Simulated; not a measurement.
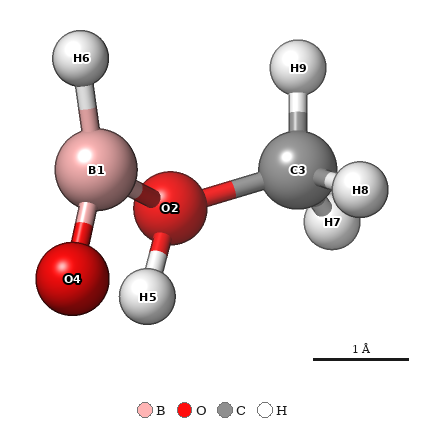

Fig. 1: The input geometry (ball-and-stick view, seen at a tilt; atoms are numbered from 1 in the order of the input).

# Molecular dynamics of CH5BO2 (part 1 of 3)

The run: molecular dynamics of CH5BO2. Method and program: RKS r2SCANh/def2-SVP.

It belongs to a series of runs on one base structure; here: dynamics from the highest image of the converged band. Figures and captions count atoms from 1; the log counts them from 0 in places.

Input file
```yaml
crystal:
  periodic: [false, false, false]
  atoms:
    - { symbol: B, position_ang: [-1.33986, 0.220043, 0.50093] }
    - { symbol: O, position_ang: [0.211267, 0.320347, 0.488166] }
    - { symbol: C, position_ang: [1.046172, -0.454423, -0.369833] }
    - { symbol: O, position_ang: [-1.65567, 1.419723, 0.194695] }
    - { symbol: H, position_ang: [-0.227659, 1.311772, 0.168677] }
    - { symbol: H, position_ang: [-1.829415, -0.845404, 0.757364] }
    - { symbol: H, position_ang: [2.07412, -0.082861, -0.288622] }
    - { symbol: H, position_ang: [0.708783, -0.390698, -1.415024] }
    - { symbol: H, position_ang: [1.012161, -1.498499, -0.036452] }
basis:
  gaussian: { orbitals: def2-SVP }
hamiltonian:
  xc: r2scanh
md:
  timestep: 0.5
  n_steps: 200
  ensemble: nve
  temperature: 300.0
  initial_velocities: maxwell_boltzmann
  seed: 6059
```

Run as:
```bash
dft run input.yaml --threads 2 --pin off --max-ram 3072MiB --backend cpu --events-out ev --progress --plain --runs-dir out
```

The program's output
```
Engine: dft, x86_64-unknown-linux-gnu
Functional definition: r2SCANh
  parameter a = 0.1
  parameter k0 = 0.174
  parameter k1 = 0.065
  parameter a1 = 4.9479
  exchange = (1 - a)*r2scan_x(k0 = k0, k1 = k1, a1 = a1) + a*exact_x
  correlation = r2scan_c
889 factors; integrals over basis functions are off by at most 3.3e-4 eV
mean field evaluation 1: about -5875.0103 eV, gradient 5.6e1 eV
mean field evaluation 2: about -5859.8497 eV, gradient 1.0e2 eV
mean field evaluation 4: about -5880.9600 eV, gradient 6.1e0 eV
mean field evaluation 8: about -5881.0300 eV, gradient 1.3e-1 eV
mean field -5881.03004654 eV, -216.1238679051 hartree, gradient 1.6e-5 eV, S^2 0.000000; 0 other end points of the search recorded, 0 dependent functions left out
the calculation of the forces begins
reference -5881.03005464 eV, -216.1238682028 hartree; 16, 16 occupied and 65, 65 virtual orbitals, 889 factors
md step     0: t =     0.00 fs  T =   300.0 K  F+E_penalty+E_count = -5881.03004654 eV  E_kin = 0.271446 eV  conserved = -5880.75860055 eV  (24 SCF iters)
these checks for a lower state are left out or cut short: starts, cluster_reference, orbital_swaps, neighbouring_geometries, increment
889 factors; integrals over basis functions are off by at most 3.3e-4 eV
mean field evaluation 16: about -5881.0196 eV, gradient 1.3e0 eV
mean field -5881.02582600 eV, -216.1237128032 hartree, gradient 8.3e-5 eV, S^2 0.000000; 0 other end points of the search recorded, 0 dependent functions left out
the calculation of the forces begins
reference -5881.02583410 eV, -216.1237131008 hartree; 16, 16 occupied and 65, 65 virtual orbitals, 889 factors
md step     1: t =     0.50 fs  T =   295.4 K  F+E_penalty+E_count = -5881.02582600 eV  E_kin = 0.267307 eV  conserved = -5880.75851908 eV  (27 SCF iters)
[... from here on the SCF iterations and repeated set-up lines of each step are left out, up to the last step ...]
md step     2: t =     1.00 fs  T =   283.3 K  F+E_penalty+E_count = -5881.01464216 eV  E_kin = 0.256318 eV  conserved = -5880.75832408 eV  (26 SCF iters)
md step     3: t =     1.50 fs  T =   266.8 K  F+E_penalty+E_count = -5880.99949123 eV  E_kin = 0.241438 eV  conserved = -5880.75805312 eV  (27 SCF iters)
md step     4: t =     2.00 fs  T =   250.6 K  F+E_penalty+E_count = -5880.98455500 eV  E_kin = 0.226787 eV  conserved = -5880.75776829 eV  (25 SCF iters)
md step     5: t =     2.50 fs  T =   239.5 K  F+E_penalty+E_count = -5880.97424160 eV  E_kin = 0.216708 eV  conserved = -5880.75753333 eV  (25 SCF iters)
md step     6: t =     3.00 fs  T =   237.4 K  F+E_penalty+E_count = -5880.97220456 eV  E_kin = 0.214817 eV  conserved = -5880.75738761 eV  (25 SCF iters)
md step     7: t =     3.50 fs  T =   246.9 K  F+E_penalty+E_count = -5880.98074865 eV  E_kin = 0.223422 eV  conserved = -5880.75732675 eV  (26 SCF iters)
md step     8: t =     4.00 fs  T =   269.2 K  F+E_penalty+E_count = -5881.00089608 eV  E_kin = 0.243588 eV  conserved = -5880.75730807 eV  (25 SCF iters)
md step     9: t =     4.50 fs  T =   304.8 K  F+E_penalty+E_count = -5881.03304996 eV  E_kin = 0.275774 eV  conserved = -5880.75727629 eV  (27 SCF iters)
md step    10: t =     5.00 fs  T =   354.4 K  F+E_penalty+E_count = -5881.07788046 eV  E_kin = 0.320684 eV  conserved = -5880.75719690 eV  (25 SCF iters)
md step    11: t =     5.50 fs  T =   419.8 K  F+E_penalty+E_count = -5881.13692183 eV  E_kin = 0.379831 eV  conserved = -5880.75709119 eV  (25 SCF iters)
md step    12: t =     6.00 fs  T =   503.1 K  F+E_penalty+E_count = -5881.21232673 eV  E_kin = 0.455240 eV  conserved = -5880.75708683 eV  (27 SCF iters)
md step    13: t =     6.50 fs  T =   605.4 K  F+E_penalty+E_count = -5881.30516225 eV  E_kin = 0.547736 eV  conserved = -5880.75742660 eV  (27 SCF iters)
md step    14: t =     7.00 fs  T =   722.4 K  F+E_penalty+E_count = -5881.41211249 eV  E_kin = 0.653682 eV  conserved = -5880.75843066 eV  (27 SCF iters)
md step    15: t =     7.50 fs  T =   841.1 K  F+E_penalty+E_count = -5881.52133460 eV  E_kin = 0.761060 eV  conserved = -5880.76027477 eV  (28 SCF iters)
md step    16: t =     8.00 fs  T =   938.0 K  F+E_penalty+E_count = -5881.61107088 eV  E_kin = 0.848710 eV  conserved = -5880.76236121 eV  (27 SCF iters)
md step    17: t =     8.50 fs  T =   991.2 K  F+E_penalty+E_count = -5881.65959952 eV  E_kin = 0.896888 eV  conserved = -5880.76271195 eV  (27 SCF iters)
md step    18: t =     9.00 fs  T =  1009.4 K  F+E_penalty+E_count = -5881.67260079 eV  E_kin = 0.913311 eV  conserved = -5880.75928996 eV  (25 SCF iters)
md step    19: t =     9.50 fs  T =  1051.1 K  F+E_penalty+E_count = -5881.70550366 eV  E_kin = 0.951023 eV  conserved = -5880.75448030 eV  (27 SCF iters)
md step    20: t =    10.00 fs  T =  1182.3 K  F+E_penalty+E_count = -5881.82475875 eV  E_kin = 1.069798 eV  conserved = -5880.75496090 eV  (24 SCF iters)
md step    21: t =    10.50 fs  T =  1392.4 K  F+E_penalty+E_count = -5882.02127436 eV  E_kin = 1.259873 eV  conserved = -5880.76140129 eV  (25 SCF iters)
md step    22: t =    11.00 fs  T =  1588.6 K  F+E_penalty+E_count = -5882.20426566 eV  E_kin = 1.437425 eV  conserved = -5880.76684047 eV  (25 SCF iters)
md step    23: t =    11.50 fs  T =  1686.1 K  F+E_penalty+E_count = -5882.29301256 eV  E_kin = 1.525605 eV  conserved = -5880.76740739 eV  (25 SCF iters)
md step    24: t =    12.00 fs  T =  1667.8 K  F+E_penalty+E_count = -5882.27390320 eV  E_kin = 1.509103 eV  conserved = -5880.76480064 eV  (25 SCF iters)
md step    25: t =    12.50 fs  T =  1569.8 K  F+E_penalty+E_count = -5882.18198202 eV  E_kin = 1.420352 eV  conserved = -5880.76163030 eV  (25 SCF iters)
md step    26: t =    13.00 fs  T =  1442.2 K  F+E_penalty+E_count = -5882.06405958 eV  E_kin = 1.304900 eV  conserved = -5880.75916007 eV  (25 SCF iters)
md step    27: t =    13.50 fs  T =  1327.1 K  F+E_penalty+E_count = -5881.95840931 eV  E_kin = 1.200799 eV  conserved = -5880.75761067 eV  (25 SCF iters)
md step    28: t =    14.00 fs  T =  1252.4 K  F+E_penalty+E_count = -5881.88997572 eV  E_kin = 1.133154 eV  conserved = -5880.75682207 eV  (25 SCF iters)
md step    29: t =    14.50 fs  T =  1232.6 K  F+E_penalty+E_count = -5881.87188925 eV  E_kin = 1.115258 eV  conserved = -5880.75663138 eV  (25 SCF iters)
md step    30: t =    15.00 fs  T =  1271.6 K  F+E_penalty+E_count = -5881.90753699 eV  E_kin = 1.150528 eV  conserved = -5880.75700937 eV  (25 SCF iters)
md step    31: t =    15.50 fs  T =  1362.5 K  F+E_penalty+E_count = -5881.99090867 eV  E_kin = 1.232811 eV  conserved = -5880.75809789 eV  (25 SCF iters)
md step    32: t =    16.00 fs  T =  1485.9 K  F+E_penalty+E_count = -5882.10462439 eV  E_kin = 1.344443 eV  conserved = -5880.76018121 eV  (25 SCF iters)
md step    33: t =    16.50 fs  T =  1605.7 K  F+E_penalty+E_count = -5882.21632992 eV  E_kin = 1.452854 eV  conserved = -5880.76347641 eV  (25 SCF iters)
md step    34: t =    17.00 fs  T =  1668.6 K  F+E_penalty+E_count = -5882.27723299 eV  E_kin = 1.509795 eV  conserved = -5880.76743764 eV  (25 SCF iters)
md step    35: t =    17.50 fs  T =  1618.2 K  F+E_penalty+E_count = -5882.23365281 eV  E_kin = 1.464178 eV  conserved = -5880.76947507 eV  (25 SCF iters)
md step    36: t =    18.00 fs  T =  1440.0 K  F+E_penalty+E_count = -5882.06806715 eV  E_kin = 1.302925 eV  conserved = -5880.76514197 eV  (25 SCF iters)
md step    37: t =    18.50 fs  T =  1219.5 K  F+E_penalty+E_count = -5881.85811233 eV  E_kin = 1.103420 eV  conserved = -5880.75469209 eV  (24 SCF iters)
md step    38: t =    19.00 fs  T =  1114.8 K  F+E_penalty+E_count = -5881.75831520 eV  E_kin = 1.008713 eV  conserved = -5880.74960214 eV  (24 SCF iters)
md step    39: t =    19.50 fs  T =  1197.1 K  F+E_penalty+E_count = -5881.84006923 eV  E_kin = 1.083173 eV  conserved = -5880.75689641 eV  (24 SCF iters)
md step    40: t =    20.00 fs  T =  1365.2 K  F+E_penalty+E_count = -5882.00121048 eV  E_kin = 1.235246 eV  conserved = -5880.76596453 eV  (24 SCF iters)
md step    41: t =    20.50 fs  T =  1475.4 K  F+E_penalty+E_count = -5882.10295897 eV  E_kin = 1.334984 eV  conserved = -5880.76797469 eV  (24 SCF iters)
md step    42: t =    21.00 fs  T =  1475.5 K  F+E_penalty+E_count = -5882.09999955 eV  E_kin = 1.335046 eV  conserved = -5880.76495322 eV  (24 SCF iters)
md step    43: t =    21.50 fs  T =  1397.7 K  F+E_penalty+E_count = -5882.02583626 eV  E_kin = 1.264708 eV  conserved = -5880.76112852 eV  (24 SCF iters)
md step    44: t =    22.00 fs  T =  1298.9 K  F+E_penalty+E_count = -5881.93365956 eV  E_kin = 1.175279 eV  conserved = -5880.75838037 eV  (24 SCF iters)
md step    45: t =    22.50 fs  T =  1224.5 K  F+E_penalty+E_count = -5881.86481457 eV  E_kin = 1.107921 eV  conserved = -5880.75689339 eV  (24 SCF iters)
md step    46: t =    23.00 fs  T =  1200.8 K  F+E_penalty+E_count = -5881.84284731 eV  E_kin = 1.086485 eV  conserved = -5880.75636194 eV  (24 SCF iters)
md step    47: t =    23.50 fs  T =  1237.8 K  F+E_penalty+E_count = -5881.87653524 eV  E_kin = 1.119987 eV  conserved = -5880.75654807 eV  (24 SCF iters)
md step    48: t =    24.00 fs  T =  1332.3 K  F+E_penalty+E_count = -5881.96292440 eV  E_kin = 1.205482 eV  conserved = -5880.75744210 eV  (24 SCF iters)
md step    49: t =    24.50 fs  T =  1467.9 K  F+E_penalty+E_count = -5882.08746683 eV  E_kin = 1.328187 eV  conserved = -5880.75927948 eV  (24 SCF iters)
md step    50: t =    25.00 fs  T =  1612.1 K  F+E_penalty+E_count = -5882.22107638 eV  E_kin = 1.458683 eV  conserved = -5880.76239292 eV  (24 SCF iters)
md step    51: t =    25.50 fs  T =  1713.3 K  F+E_penalty+E_count = -5882.31683627 eV  E_kin = 1.550191 eV  conserved = -5880.76664552 eV  (24 SCF iters)
md step    52: t =    26.00 fs  T =  1708.3 K  F+E_penalty+E_count = -5882.31575174 eV  E_kin = 1.545669 eV  conserved = -5880.77008238 eV  (24 SCF iters)
md step    53: t =    26.50 fs  T =  1560.9 K  F+E_penalty+E_count = -5882.18035252 eV  E_kin = 1.412328 eV  conserved = -5880.76802418 eV  (24 SCF iters)
md step    54: t =    27.00 fs  T =  1329.6 K  F+E_penalty+E_count = -5881.96097005 eV  E_kin = 1.203068 eV  conserved = -5880.75790240 eV  (24 SCF iters)
md step    55: t =    27.50 fs  T =  1178.8 K  F+E_penalty+E_count = -5881.81594517 eV  E_kin = 1.066568 eV  conserved = -5880.74937721 eV  (24 SCF iters)
md step    56: t =    28.00 fs  T =  1229.6 K  F+E_penalty+E_count = -5881.86701383 eV  E_kin = 1.112541 eV  conserved = -5880.75447313 eV  (24 SCF iters)
md step    57: t =    28.50 fs  T =  1411.7 K  F+E_penalty+E_count = -5882.04259879 eV  E_kin = 1.277342 eV  conserved = -5880.76525650 eV  (24 SCF iters)
md step    58: t =    29.00 fs  T =  1558.9 K  F+E_penalty+E_count = -5882.17973069 eV  E_kin = 1.410498 eV  conserved = -5880.76923261 eV  (24 SCF iters)
md step    59: t =    29.50 fs  T =  1584.9 K  F+E_penalty+E_count = -5882.20068467 eV  E_kin = 1.434051 eV  conserved = -5880.76663331 eV  (24 SCF iters)
md step    60: t =    30.00 fs  T =  1508.8 K  F+E_penalty+E_count = -5882.12765240 eV  E_kin = 1.365217 eV  conserved = -5880.76243524 eV  (24 SCF iters)
md step    61: t =    30.50 fs  T =  1389.1 K  F+E_penalty+E_count = -5882.01614258 eV  E_kin = 1.256870 eV  conserved = -5880.75927291 eV  (26 SCF iters)
md step    62: t =    31.00 fs  T =  1276.2 K  F+E_penalty+E_count = -5881.91226285 eV  E_kin = 1.154734 eV  conserved = -5880.75752862 eV  (26 SCF iters)
md step    63: t =    31.50 fs  T =  1200.4 K  F+E_penalty+E_count = -5881.84296810 eV  E_kin = 1.086151 eV  conserved = -5880.75681730 eV  (25 SCF iters)
md step    64: t =    32.00 fs  T =  1174.8 K  F+E_penalty+E_count = -5881.81976691 eV  E_kin = 1.063018 eV  conserved = -5880.75674892 eV  (27 SCF iters)
md step    65: t =    32.50 fs  T =  1201.0 K  F+E_penalty+E_count = -5881.84384144 eV  E_kin = 1.086697 eV  conserved = -5880.75714398 eV  (27 SCF iters)
md step    66: t =    33.00 fs  T =  1271.6 K  F+E_penalty+E_count = -5881.90858491 eV  E_kin = 1.150527 eV  conserved = -5880.75805829 eV  (25 SCF iters)
md step    67: t =    33.50 fs  T =  1369.6 K  F+E_penalty+E_count = -5881.99895162 eV  E_kin = 1.239227 eV  conserved = -5880.75972468 eV  (25 SCF iters)
md step    68: t =    34.00 fs  T =  1465.7 K  F+E_penalty+E_count = -5882.08853254 eV  E_kin = 1.326150 eV  conserved = -5880.76238213 eV  (25 SCF iters)
md step    69: t =    34.50 fs  T =  1515.9 K  F+E_penalty+E_count = -5882.13740136 eV  E_kin = 1.371632 eV  conserved = -5880.76576933 eV  (25 SCF iters)
md step    70: t =    35.00 fs  T =  1470.4 K  F+E_penalty+E_count = -5882.09864674 eV  E_kin = 1.330456 eV  conserved = -5880.76819110 eV  (25 SCF iters)
md step    71: t =    35.50 fs  T =  1304.2 K  F+E_penalty+E_count = -5881.94625702 eV  E_kin = 1.180048 eV  conserved = -5880.76620937 eV  (25 SCF iters)
md step    72: t =    36.00 fs  T =  1066.4 K  F+E_penalty+E_count = -5881.72320900 eV  E_kin = 0.964888 eV  conserved = -5880.75832080 eV  (25 SCF iters)
md step    73: t =    36.50 fs  T =   885.0 K  F+E_penalty+E_count = -5881.55213324 eV  E_kin = 0.800728 eV  conserved = -5880.75140488 eV  (25 SCF iters)
md step    74: t =    37.00 fs  T =   860.2 K  F+E_penalty+E_count = -5881.53255947 eV  E_kin = 0.778303 eV  conserved = -5880.75425632 eV  (25 SCF iters)
md step    75: t =    37.50 fs  T =   952.5 K  F+E_penalty+E_count = -5881.62438898 eV  E_kin = 0.861859 eV  conserved = -5880.76252971 eV  (26 SCF iters)
md step    76: t =    38.00 fs  T =  1035.8 K  F+E_penalty+E_count = -5881.70393402 eV  E_kin = 0.937194 eV  conserved = -5880.76673963 eV  (24 SCF iters)
md step    77: t =    38.50 fs  T =  1028.7 K  F+E_penalty+E_count = -5881.69629202 eV  E_kin = 0.930786 eV  conserved = -5880.76550575 eV  (26 SCF iters)
md step    78: t =    39.00 fs  T =   933.5 K  F+E_penalty+E_count = -5881.60683525 eV  E_kin = 0.844664 eV  conserved = -5880.76217122 eV  (24 SCF iters)
md step    79: t =    39.50 fs  T =   795.3 K  F+E_penalty+E_count = -5881.47871784 eV  E_kin = 0.719560 eV  conserved = -5880.75915765 eV  (26 SCF iters)
md step    80: t =    40.00 fs  T =   661.3 K  F+E_penalty+E_count = -5881.35550023 eV  E_kin = 0.598326 eV  conserved = -5880.75717468 eV  (25 SCF iters)
md step    81: t =    40.50 fs  T =   565.2 K  F+E_penalty+E_count = -5881.26754395 eV  E_kin = 0.511411 eV  conserved = -5880.75613279 eV  (25 SCF iters)
md step    82: t =    41.00 fs  T =   525.7 K  F+E_penalty+E_count = -5881.23145550 eV  E_kin = 0.475663 eV  conserved = -5880.75579215 eV  (27 SCF iters)
md step    83: t =    41.50 fs  T =   549.1 K  F+E_penalty+E_count = -5881.25285807 eV  E_kin = 0.496851 eV  conserved = -5880.75600715 eV  (27 SCF iters)
md step    84: t =    42.00 fs  T =   631.6 K  F+E_penalty+E_count = -5881.32831081 eV  E_kin = 0.571516 eV  conserved = -5880.75679526 eV  (26 SCF iters)
md step    85: t =    42.50 fs  T =   759.0 K  F+E_penalty+E_count = -5881.44512351 eV  E_kin = 0.686792 eV  conserved = -5880.75833121 eV  (26 SCF iters)
md step    86: t =    43.00 fs  T =   904.4 K  F+E_penalty+E_count = -5881.57919556 eV  E_kin = 0.818355 eV  conserved = -5880.76084027 eV  (25 SCF iters)
md step    87: t =    43.50 fs  T =  1026.4 K  F+E_penalty+E_count = -5881.69287129 eV  E_kin = 0.928668 eV  conserved = -5880.76420365 eV  (25 SCF iters)
md step    88: t =    44.00 fs  T =  1074.4 K  F+E_penalty+E_count = -5881.73922761 eV  E_kin = 0.972155 eV  conserved = -5880.76707253 eV  (26 SCF iters)
md step    89: t =    44.50 fs  T =  1015.7 K  F+E_penalty+E_count = -5881.68522340 eV  E_kin = 0.919023 eV  conserved = -5880.76620067 eV  (26 SCF iters)
md step    90: t =    45.00 fs  T =   883.2 K  F+E_penalty+E_count = -5881.55836583 eV  E_kin = 0.799148 eV  conserved = -5880.75921791 eV  (25 SCF iters)
md step    91: t =    45.50 fs  T =   794.3 K  F+E_penalty+E_count = -5881.47036811 eV  E_kin = 0.718740 eV  conserved = -5880.75162840 eV  (25 SCF iters)
md step    92: t =    46.00 fs  T =   859.2 K  F+E_penalty+E_count = -5881.53078202 eV  E_kin = 0.777385 eV  conserved = -5880.75339713 eV  (24 SCF iters)
md step    93: t =    46.50 fs  T =  1052.3 K  F+E_penalty+E_count = -5881.71439176 eV  E_kin = 0.952180 eV  conserved = -5880.76221183 eV  (25 SCF iters)
md step    94: t =    47.00 fs  T =  1242.1 K  F+E_penalty+E_count = -5881.89151024 eV  E_kin = 1.123870 eV  conserved = -5880.76764052 eV  (25 SCF iters)
md step    95: t =    47.50 fs  T =  1330.5 K  F+E_penalty+E_count = -5881.97076236 eV  E_kin = 1.203843 eV  conserved = -5880.76691979 eV  (25 SCF iters)
md step    96: t =    48.00 fs  T =  1311.0 K  F+E_penalty+E_count = -5881.94964618 eV  E_kin = 1.186249 eV  conserved = -5880.76339728 eV  (26 SCF iters)
md step    97: t =    48.50 fs  T =  1230.9 K  F+E_penalty+E_count = -5881.87369289 eV  E_kin = 1.113750 eV  conserved = -5880.75994334 eV  (25 SCF iters)
md step    98: t =    49.00 fs  T =  1144.5 K  F+E_penalty+E_count = -5881.79313647 eV  E_kin = 1.035606 eV  conserved = -5880.75753049 eV  (26 SCF iters)
md step    99: t =    49.50 fs  T =  1093.1 K  F+E_penalty+E_count = -5881.74517319 eV  E_kin = 0.989014 eV  conserved = -5880.75615964 eV  (25 SCF iters)
md step   100: t =    50.00 fs  T =  1100.9 K  F+E_penalty+E_count = -5881.75177299 eV  E_kin = 0.996157 eV  conserved = -5880.75561646 eV  (26 SCF iters)
md step   101: t =    50.50 fs  T =  1178.3 K  F+E_penalty+E_count = -5881.82190665 eV  E_kin = 1.066136 eV  conserved = -5880.75577075 eV  (25 SCF iters)
md step   102: t =    51.00 fs  T =  1322.4 K  F+E_penalty+E_count = -5881.95317591 eV  E_kin = 1.196515 eV  conserved = -5880.75666101 eV  (26 SCF iters)
md step   103: t =    51.50 fs  T =  1517.2 K  F+E_penalty+E_count = -5882.13129093 eV  E_kin = 1.372788 eV  conserved = -5880.75850283 eV  (25 SCF iters)
md step   104: t =    52.00 fs  T =  1730.5 K  F+E_penalty+E_count = -5882.32738028 eV  E_kin = 1.565811 eV  conserved = -5880.76156974 eV  (25 SCF iters)
md step   105: t =    52.50 fs  T =  1911.6 K  F+E_penalty+E_count = -5882.49538735 eV  E_kin = 1.729674 eV  conserved = -5880.76571375 eV  (25 SCF iters)
md step   106: t =    53.00 fs  T =  1998.5 K  F+E_penalty+E_count = -5882.57749706 eV  E_kin = 1.808284 eV  conserved = -5880.76921314 eV  (25 SCF iters)
```

The r2SCANh/def2-SVP dynamics run behind this (9 atoms in its input) needed 2.9 min of wall time on 2 threads of Intel Xeon 6975P-C (Granite Rapids), with a peak memory of 0.18 GiB. The host was shared, and the program was a development build.
